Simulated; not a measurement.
**Quasiparticle gap of GaN (honeycomb multilayer)**

How far does one-shot GW move the PBE gap of GaN (honeycomb multilayer)?

Main program and level: unnamed code; PBE, then G0W0 on it, plane waves, PAW.

### Step 1. Starting point

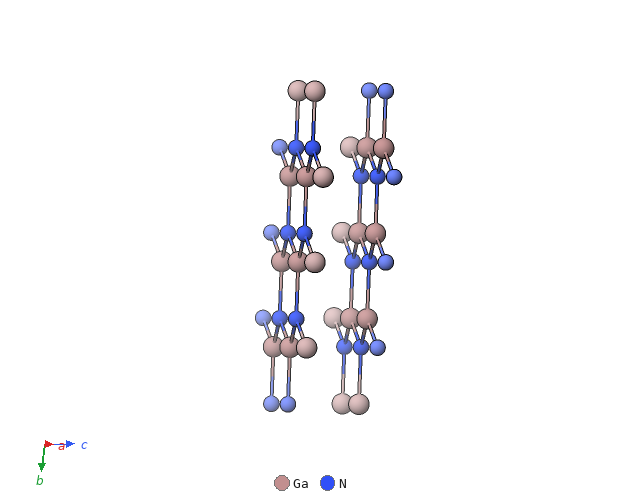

The starting structure, seen from the side, with the c axis across the page (gallium pink, nitrogen blue). 2×3×1 cells are drawn. Some periodic images of atoms are drawn too.

The cell holds 4 atoms: 2 Ga and 2 N. Cell: a = 3.267 Å, b = 3.267 Å, c = 28.100 Å, α = 90.0°, β = 90.0°, γ = 120.0°. Regions: layer 1 (GaN-hc), 2 atoms (1 Ga and 1 N); layer 2 (GaN-hc), 2 atoms (1 Ga and 1 N). Vacuum lies along c.

The structure was relaxed with PBE-D3(BJ). The runs that relaxed it are not among those shown. The Coulomb interaction is cut off across the vacuum.

### Step 2. The PBE band structure

Levels along a band path and on the mesh show where this functional puts the band edges.

This step: DFT, PBE, plane waves, PAW; PAW set soft_1.

input.yaml

```yaml
crystal:
  lattice:
    - [3.2666589808, 0.0, 0.0]
    - [-1.6333294904, 2.8290096629, 0.0]
    - [0.0, 0.0, 28.1]
  atoms:
    - { symbol: Ga, position: [0.3333333333, 0.6666666667, 0.4589576017] }
    - { symbol: "N", position: [0.6666666667, 0.3333333333, 0.456421385] }
    - { symbol: Ga, position: [0.6666666667, 0.3333333333, 0.5410423983] }
    - { symbol: "N", position: [0.3333333333, 0.6666666667, 0.543578615] }
  periodic: [true, true, false]
kpoints:
  mp_grid: { grid: [6, 6, 1] }
  band_path:
    path:
      - [0, 0, 0]
      - [0.5, 0, 0]
      - [0.3333333333333, 0.3333333333333, 0]
      - [0, 0, 0]
    npoints: 10
hamiltonian:
  xc: pbe
  pseudopotentials: { kind: paw, paw: { folder: soft_1 } }
scf:
  occupations: { method: fermi_dirac, width: 0.02 }
  n_extra_bands: 5
output:
  eigenvalues: true
  write_density: true
  write_potential: true
  elf: true
  volumetric_format: npy
```

Run with:

```
dft run input.yaml --threads 4 --pin off --max-ram 17510MiB --backend cpu --events-out ev --progress --plain --runs-dir out
```

Numbers of over 12 decimals in the logs are rounded to 6 here.

What it wrote:

```text
scf.n_extra_bands = 5 over 18 filled bands (N_el = 36.0): the run solves 23 bands
Engine: dft, aarch64-unknown-linux-gnu
Pseudopotentials: kind: paw
Pseudopotential: Ga, paw, valence charge 13, recommended cutoff 420 eV (normal), soft_1/Ga.paw
Pseudopotential: N, paw, valence charge 5, recommended cutoff 420 eV (normal), soft_1/N.paw
Functional definition: PBE
  parameter kappa = 0.804
  parameter beta = 0.066725
  exchange = pbe_x(kappa = kappa, mu = beta*pi^2/3)
  correlation = pbe_c(beta = beta)
Crystal: 4 atoms, lattice volume = 259.684 Å³
Basis set: ecut = 420 eV, 5169 PW (Γ)
Bands: 23, of which v1, the nominal top of the filled ones, is band 18 counted from 1 (17 counted from 0)
Symmetry: 12 space group operations
Space group: P-3m1 (ITA 164), of the structure as read, at distance tolerance 6.4e-5 Å
k-points: 7 of 36
Non-local potential: Ga, projectors of the file, l = 0: 2, l = 1: 2, l = 2: 3, l = 3: 1
Non-local potential: N, projectors of the file, l = 0: 2, l = 1: 2, l = 2: 1
PAW form: soft (Blöchl's): semilocal exchange-correlation on the pseudo side does not see the compensation charge
PAW one-centre angular grid: Ga, 590 points (default); XC on 64 Gauss nodes
PAW one-centre angular grid: N, 110 points (default); XC on 64 Gauss nodes
Initial density: superposition of atomic densities (neutral atoms: chi_scale 0, normalization atom)
Initial wavefunctions: pseudopotential atomic-orbital guess
Functional: x = pbe(κ = 0.804, μ = 0.219515), c = pbe(β = 0.066725)
SCF iter   1: F=—  HF=-8339.372227 eV  |F-HF|=—  |Δ(HF+E_count)|=         —  Δρ=7.25e-2  dr2=1.67e1  ethr=3.10e-3  ⟨swp⟩=10.1  Hψ=1036  notcnv=0
preconditioner: auto → none  [insulator: Δε(μ)=3.920 eV  Ē_g=15.917 eV  σ=0.020 eV  W_gap=1.00  n_scr=16 (ndim 8)  ℏωp=13.8 eV  f_vac=0.756  D(μ)=0.00/eV (n_scr^D=0)  ε∞_Penn≈1.8]
SCF iter   2: F=—  HF=-8336.012610 eV  |F-HF|=—  |Δ(HF+E_count)|=    3.36e0  Δρ=4.93e-2  dr2=5.14e0  ethr=3.10e-3  ⟨swp⟩=4.3  Hψ=473  notcnv=0  defer=7
SCF iter   3: F=—  HF=-8334.674030 eV  |F-HF|=—  |Δ(HF+E_count)|=    1.34e0  Δρ=1.19e-2  dr2=1.96e-1  ethr=3.10e-3  ⟨swp⟩=3.4  Hψ=426  notcnv=0  defer=7
SCF iter   4: F=—  HF=-8334.710954 eV  |F-HF|=—  |Δ(HF+E_count)|=   3.69e-2  Δρ=4.20e-3  dr2=1.51e-1  ethr=5.44e-4  ⟨swp⟩=5.3  Hψ=472  notcnv=0  defer=7
SCF iter   5: F=—  HF=-8334.661856 eV  |F-HF|=—  |Δ(HF+E_count)|=   4.91e-2  Δρ=1.25e-3  dr2=7.23e-3  ethr=4.19e-4  ⟨swp⟩=4.6  Hψ=404  notcnv=0  defer=7
SCF iter   6: F=—  HF=-8334.659767 eV  |F-HF|=—  |Δ(HF+E_count)|=   2.09e-3  Δρ=3.93e-4  dr2=4.12e-4  ethr=2.01e-5  ⟨swp⟩=3.7  Hψ=406  notcnv=0  defer=7
SCF iter   7: F=—  HF=-8334.659844 eV  |F-HF|=—  |Δ(HF+E_count)|=   7.62e-5  Δρ=3.42e-4  dr2=5.97e-4  ethr=1.14e-6  ⟨swp⟩=3.6  Hψ=409  notcnv=0  defer=7
SCF iter   8: F=—  HF=-8334.659622 eV  |F-HF|=—  |Δ(HF+E_count)|=   2.21e-4  Δρ=4.75e-5  dr2=5.73e-6  ethr=1.14e-6  ⟨swp⟩=2.9  Hψ=317  notcnv=0  defer=7
SCF iter   9: F=—  HF=-8334.659625 eV  |F-HF|=—  |Δ(HF+E_count)|=   3.00e-6  Δρ=8.28e-6  dr2=2.61e-7  ethr=1.59e-8  ⟨swp⟩=3.0  Hψ=348  notcnv=0  defer=7
SCF iter  10: F=-8334.659625 eV  HF=-8334.659625 eV  |F-HF|=2.03e-9  |Δ(HF+E_count)|=   1.18e-7  Δρ=7.52e-7  dr2=1.53e-9  ethr=2.78e-10  ⟨swp⟩=15.6  Hψ=865  notcnv=0
SCF 1 converged in 10 iterations: F = -8334.659625 eV  dr2 = 1.53e-9
  greatest PAW one-centre occupation: 0.995 electrons in one spin orbital (limit 2), on the Ga atom at site 2 (counted from 0), in its partial waves of l = 2
NSCF: frozen V_eff on 31 k-points
WARN: The output density's exchange-correlation potential varies sharply where the density is thin. Do not read a vacuum level from v_tot or v_xc, or from such a field of the output density. On a cell that repeats whose density bears no net charge and no dipole along the vacuum's axis use v_es (v_loc + v_h of the components); under efield.dipole_correction with no amplitude use v_es + v_field, which holds any externa [...]
SCF converged after 10 iterations
Free energy (F): -8334.659625 eV
Harris-Foulkes:  -8334.659625 eV  (|F-HF|=2.03e-9)
Internal energy: -8334.659625 eV  (E = F + TS)
E sigma→0 (E₀):  -8334.659625 eV
Fermi energy:    -4.322500 eV
--- Per-component energies (eV) ---
  E_band       = -547.223430
  E_kinetic    = 478.836558
  E_local      = -73914.500455  (includes V_loc(G=0)·N_el)
  E_nonlocal   = -110.378039
  E_hartree    = 37063.869965
  E_xc         = -243.336410
  E_vxc        = -259.951013  (∫ρ·V_xc dr)
  E_paw        = -4247.383656  (= ΣΔE_a)
  E_vpaw       = -868.970787  (= ΣTr[D̂ρ^β])
  E_aug_tail   = 0.001391  (compensation charges beyond the density's cutoff)
  E_ewald      = 32638.231022
  E_smearing   = -0.000000  (= −TS)
  E_closure    = 0.000000  (closes the sum)
  Σ components = -8334.659625   (vs F -8334.659625, Δ=0.00e0)
--- Band table (eV; the first three rows and the last of 7) ---
  k-point 0: bands = [... 14 lower, -6.2516, -6.2516, -5.6725, -5.6725, -3.2904, -1.6961 (-1.6960°), -0.5524 (-0.5553°), -0.2365, ... 1 higher]
  k-point 1: bands = [... 14 lower, -7.3363, -6.7954, -6.0793, -5.7244, -1.9285, -1.0085 (-1.0085°), 0.0929 (0.0891°), 0.3227, ... 1 higher]
  k-point 2: bands = [... 14 lower, -7.8029, -7.6975, -6.8247, -5.4283, -0.9581, -0.4908, 0.4890 (0.4891°), 1.4897, ... 1 higher]
  k-point 6: bands = [... 14 lower, -10.3622, -9.0111, -6.0216, -6.0216, 0.6992, 0.6992, 2.4330, 2.5477, ... 1 higher]
  ° read free of the cell's end (the report's vacuum.weakly_bound_levels)
```

Elapsed: 1.7 s, on 4 threads of Arm Neoverse V2, shared host; peak memory 0.52 GiB.

This step gave:

| Item | Value |
| --- | --- |
| filled bands | 18 |
| gap | 2.041 eV |
| valence top at | k = (0.200, 0.200, 0.000) |
| conduction bottom at | Γ |
| least direct gap | 2.382 eV |
| cell height | 28.10 Å |
| thickness between outer atoms | 2.449 Å |
| ionisation potential (top face) | 5.331 eV |
| electron affinity (top face) | 3.290 eV |

Over mesh and path the gap is 2.041 eV, from k = (0.200, 0.200, 0.000) to k = Γ. The least direct gap found is 2.382 eV, at k = Γ. On the 6×6×1 mesh alone the same run gives 2.104 eV, so that mesh misses an edge of PBE: 2.104 − 2.041 = +0.063 eV. The program's warnings for this run: xc potential rough in thin density.

Electronic bands along the path, in eV, zero at the top of the highest nominally filled band:

```tsv
point	band 15	band 16	band 17	band 18	band 19	band 20	band 21	band 22
Γ	-0.92	-0.92	-0.34	-0.34	2.04	3.64	4.78	5.09
M	-2.76	-1.84	-1.63	-0.28	4.04	5.33	6.26	6.30
K	-5.03	-3.68	-0.69	-0.69	6.03	6.03	7.76	7.88
Γ	-0.92	-0.92	-0.34	-0.34	2.04	3.64	4.78	5.09
```

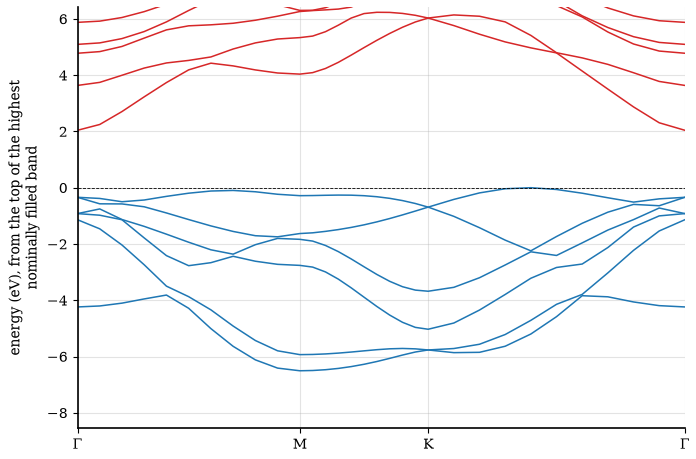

Electronic bands along the path; lines of filled and empty bands in two colours.

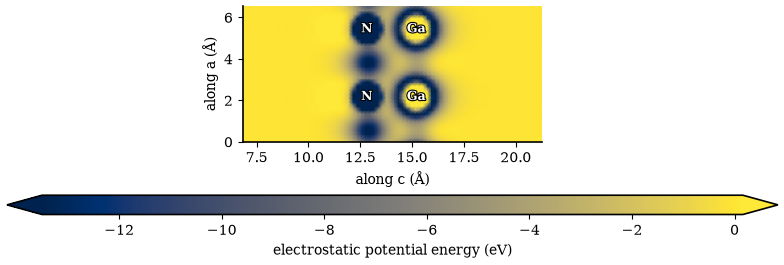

Electrostatic potential energy in the ca plane at fractional y = 0.333, with atoms of N and Ga within 0.2 Å of it. With pseudopotentials it is smooth inside the atoms' cores, unlike the true potential. The far vacuum is left out of the map.

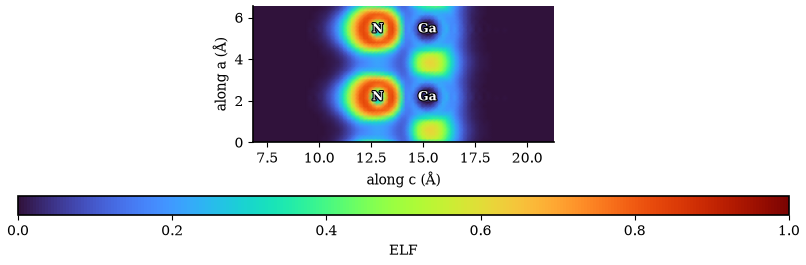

ELF in the ca plane at fractional y = 0.333, with atoms of N and Ga within 0.2 Å of it. It is the smooth field of the valence electrons, not physical close to the nuclei. The far vacuum is left out of the map.

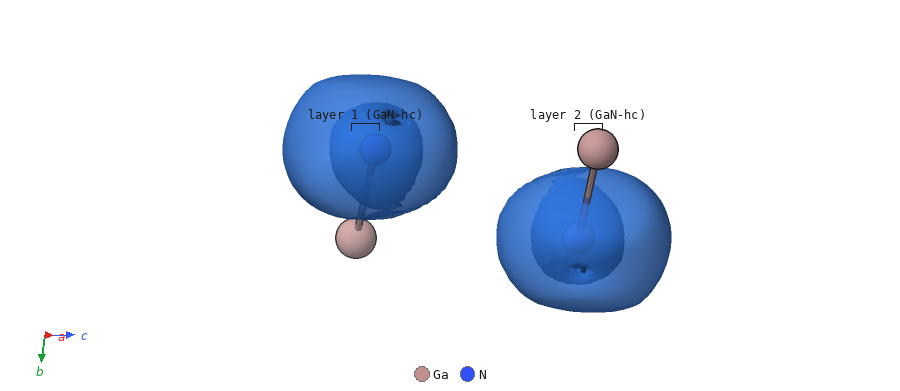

Surface of ELF = 0.76.

### Step 3. G0W0 on the 6×6×1 mesh

G0W0 replaces the xc potential by a self-energy built once from the orbitals of the start. Levels are corrected in the window of bands that the input names, at points of the mesh.

This step: G0W0 on PBE, plane waves, PAW; PAW set soft_1.

input.yaml, the sections that differ from step 2:

```yaml
kpoints:
  mp_grid: { grid: [6, 6, 1] }
scf:
  occupations: { method: fixed }
  convergence: { dr2_threshold: 1.0e-10 }
gw:
  n_empty_bands: 309
  ecut_chi: 65.0
  qp_bands: [v2, c2]
  qp_kpoints: band_edges
  screening: { model: contour_deformation }
# crystal, hamiltonian: as in step 2
# output: removed
```

What it wrote:

```text
[...]
Crystal: 4 atoms, lattice volume = 259.684 Å³
Basis set: ecut = 420 eV, 5169 PW (Γ)
Bands: 22, of which v1, the nominal top of the filled ones, is band 18 counted from 1 (17 counted from 0)
Symmetry: 12 space group operations
[...]
k-points: 7 of 36
[...]
SCF iter   1: F=—  HF=-8339.372371 eV  |F-HF|=—  |Δ(HF+E_count)|=         —  Δρ=7.25e-2  dr2=1.67e1  ethr=3.10e-3  ⟨swp⟩=6.0  Hψ=762  notcnv=0  defer=12
[...]
SCF iter  13: F=-8334.659625 eV  HF=-8334.659625 eV  |F-HF|=1.82e-11  |Δ(HF+E_count)|=  1.35e-10  Δρ=7.73e-8  dr2=1.45e-11  ethr=1.00e-12  ⟨swp⟩=10.0  Hψ=784  notcnv=0
SCF 1 converged in 13 iterations: F = -8334.659625 eV  dr2 = 1.45e-11
[...]
NSCF: frozen V_eff on 7 k-points
G₀W₀ screening: q 1/7
[... further progress lines ...]
SCF converged after 13 iterations
Free energy (F): -8334.659625 eV
[...]
Internal energy: -8334.659625 eV  (E = F + TS)
E sigma→0 (E₀):  -8334.659625 eV
Fermi energy:    -5.394707 eV
[...]
--- Band table (eV; the first three rows and the last of 7) ---
  k-point 0: bands = [... 14 lower, -6.2516, -6.2516, -5.6725, -5.6725, -3.2904, -1.6961 (-1.6960°), -0.5524, -0.2365]
  k-point 1: bands = [... 14 lower, -7.3363, -6.7954, -6.0793, -5.7244, -1.9285, -1.0085 (-1.0085°), 0.0929, 0.3227]
  k-point 2: bands = [... 14 lower, -7.8029, -7.6975, -6.8247, -5.4283, -0.9581, -0.4908, 0.4890, 1.4897]
  k-point 6: bands = [... 14 lower, -10.3622, -9.0111, -6.0216, -6.0216, 0.6992, 0.6992, 2.4330, 2.5477]
  ° read free of the cell's end (the report's vacuum.weakly_bound_levels)
--- G₀W₀: contour deformation, 6 samples at zero and on the imaginary axis and 2 off it, 36 q-points, 309 empty bands' worth ---
  eigenvalues of the whole cell's RPA ε∞ on this k-mesh (on a slab, of 1 + 4πα/V) = 1.1559, 2.1137, 2.1137; static W/v taken at q = 0 is 0.637966
  bands read: the sum over 327 bands ends inside a degenerate multiplet in 2 slots, whose members it reads at an even weight; the widest, k=0: bands 327 to 328 (counted from 1) at 1/2 each
  gw.qp_kpoints: band_edges: 7 of 7 stored k-points solved, in 1 pass; an edge of the gap read off the rows below is read off those points alone
    ik  band        ε_KS         Σx   Σc(E_QP)       V_xc       Z   E_QP_lin       E_QP  E_QP is
     0    17     -5.6725   -24.1481     3.0522   -20.4514  0.7601    -6.3261    -6.3169  root
     0    18     -5.6725   -24.1481     3.0522   -20.4514  0.7601    -6.3261    -6.3169  root
     0    19     -3.2904    -9.8368    -2.9756   -13.7728  0.8033    -2.3102    -2.3300  root
     0    20     -1.6961   -11.1662    -3.2251   -15.7316  0.7825    -0.3040    -0.3557  root
     1    17     -6.0793   -23.5364     3.1267   -19.7428  0.7575    -6.7566    -6.7463  root
     1    18     -5.7244   -20.5003     3.0800   -16.7167  0.7500    -6.4407    -6.4279  root
     1    19     -1.9285    -9.6816    -2.9292   -13.6319  0.7968    -0.8824    -0.9074  root
     1    20     -1.0085    -8.2771    -2.9338   -12.3023  0.7948     0.1161     0.0830  root
     2    17     -6.8247   -22.5097     3.2837   -18.5304  0.7516    -7.5325    -7.5202  root
     2    18     -5.4283   -21.2436     3.1911   -17.4011  0.7470    -6.0902    -6.0796  root
     2    19     -0.9581    -7.5725    -3.4158   -11.9189  0.7998    -0.0059    -0.0275  root
     2    20     -0.4908    -8.8947    -3.5397   -13.5409  0.7902     0.6500     0.6156  root
     3    17     -6.9608   -20.4628     3.4342   -16.2071  0.7346    -7.8031    -7.7823  root
     3    18     -5.6145   -21.4800     3.2720   -17.5110  0.7450    -6.3242    -6.3115  root
     3    19     -1.2940    -7.9348    -3.5714   -12.3781  0.8033    -0.4044    -0.4222  root
     3    20      0.0034    -9.6270    -3.8521   -14.6547  0.7870     1.2180     1.1790  root
     4    17     -7.0664   -22.2830     3.2864   -18.2458  0.7502    -7.8322    -7.8172  root
     4    18     -5.3947   -21.1273     3.1599   -17.3253  0.7481    -6.0469    -6.0368  root
     4    19     -0.5401    -8.3012    -3.2052   -12.5616  0.7924     0.5464     0.5152  root
     4    20     -0.5339    -6.0098    -3.0439    -9.9114  0.8035     0.3417     0.3237  root
     5    17     -6.9551   -20.3947     3.4053   -16.1569  0.7357    -7.8070    -7.7876  root
     5    18     -5.4672   -21.6405     3.2566   -17.7360  0.7455    -6.1256    -6.1151  root
     5    19     -0.3425    -6.8210    -3.5579   -11.2525  0.7969     0.5499     0.5311  root
     5    20      0.6984    -7.7931    -3.7191   -12.6175  0.7735     1.8400     1.8037  root
     6    17     -6.0216   -21.1646     3.2893   -17.1519  0.7429    -6.7590    -6.7449  root
     6    18     -6.0216   -21.1646     3.2893   -17.1519  0.7429    -6.7590    -6.7449  root
     6    19      0.6992    -6.7948    -3.7958   -11.5710  0.7807     1.7071     1.6796  root
     6    20      0.6992    -6.7948    -3.7958   -11.5710  0.7807     1.7071     1.6796  root
```

Elapsed: 41 s, on 4 threads; peak memory 1.6 GiB; 2.6 min of CPU time.

Numbers from this step:

| Item | Value |
| --- | --- |
| bands summed | 327 |
| plane waves in the screening matrix | 301 |
| q-points in the mesh | 36 |
| G0W0 gap over the corrected points | 3.707 eV |
| k of the valence top | 0.1667, 0.1667, 0 |
| k of the conduction bottom | 0, 0, 0 |
| starting gap on the mesh | 2.104 eV |
| Z at the valence top | 0.7481 |
| Z at the conduction bottom | 0.8033 |
| least direct G0W0 gap over the corrected points | 3.987 eV |

Over all 7 irreducible mesh points the G0W0 gap is 3.707 eV, from k = (0.167, 0.167, 0.000) to k = Γ. The PBE gap of this run on the mesh is 2.104 eV. The two states that bound the G0W0 gap lie that far apart at the start, so the correction of the gap is 3.707 − 2.104 = +1.603 eV.

Labels follow the order of the start: v1 is the top filled band, c1 the lowest empty one; levels that stay degenerate share a row, the window can cut a multiplet, doubted levels are not marked in this list, bands outside the window were not corrected, and the list may be a part of the corrected levels. The levels before and after the correction (eV, zero at the valence-band top of each column):

```tsv
	conduction bottom	valence top
Kohn-Sham	2.10	0.00
G0W0	3.71	0.00
```

```tsv
	level	occupation	energy (eV)
Kohn-Sham	Γ v2-v1	2	-0.278
Kohn-Sham	Γ c1	0	2.104
Kohn-Sham	Γ c2	0	3.699
Kohn-Sham	(0.167 0.167 0) v2	2	-1.672
Kohn-Sham	(0.167 0.167 0) v1	2	0.000
Kohn-Sham	(0.167 0.167 0) c1	0	4.855
Kohn-Sham	(0.167 0.167 0) c2	0	4.861
G0W0	Γ v2-v1	2	-0.280
G0W0	Γ c1	0	3.707
G0W0	Γ c2	0	5.681
G0W0	(0.167 0.167 0) v2	2	-1.780
G0W0	(0.167 0.167 0) v1	2	0.000
G0W0	(0.167 0.167 0) c1	0	6.552
G0W0	(0.167 0.167 0) c2	0	6.361
```

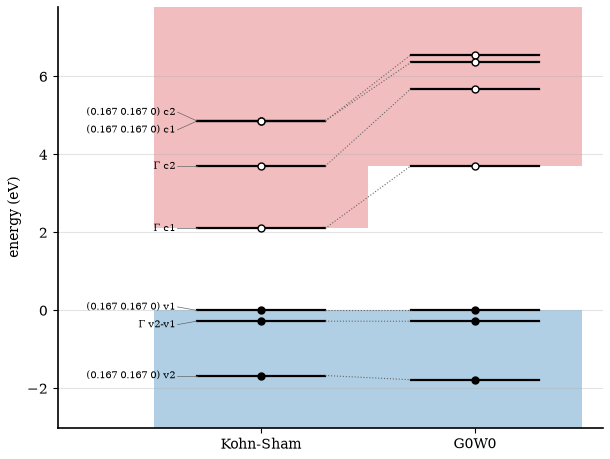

Levels before and after the correction. Shaded: valence and conduction bands. Filled marks are occupied levels, open marks empty ones.

The parts of the quasiparticle energy for the two states that bound the G0W0 gap, in eV on the run's own scale (QP = start + Σx + Σc − Vxc, with Σc at the quasiparticle energy):

```tsv
edge	k	band	start	Σx	Σc	Vxc	Z	QP
valence top	(0.167, 0.167, 0.000)	18	−5.395	−21.127	3.160	−17.325	0.748	−6.037
conduction bottom	Γ	19	−3.290	−9.837	−2.976	−13.773	0.803	−2.330
```

(Part 1 of 2 ends here.)

[Paths, hosts, dates, memory and timing lines, banners, echoed tables and standing remarks are left out of the program output.]

[Logs are printed without paths, hosts, clocks, repeated set-up lines and the standing remarks that a program may print on its own settings, such as how far it seeks lower states.]

[Runs of the session that timed out or met a known fault of the program may be left out.]

[Cells called generated may have been cut or substituted from an entry of the Crystallography Open Database or the Materials Project.]

[Hosts, paths, dates, database ids (printed as entryN), source tags and the programs' standing remarks are cut or masked in the printed files.]
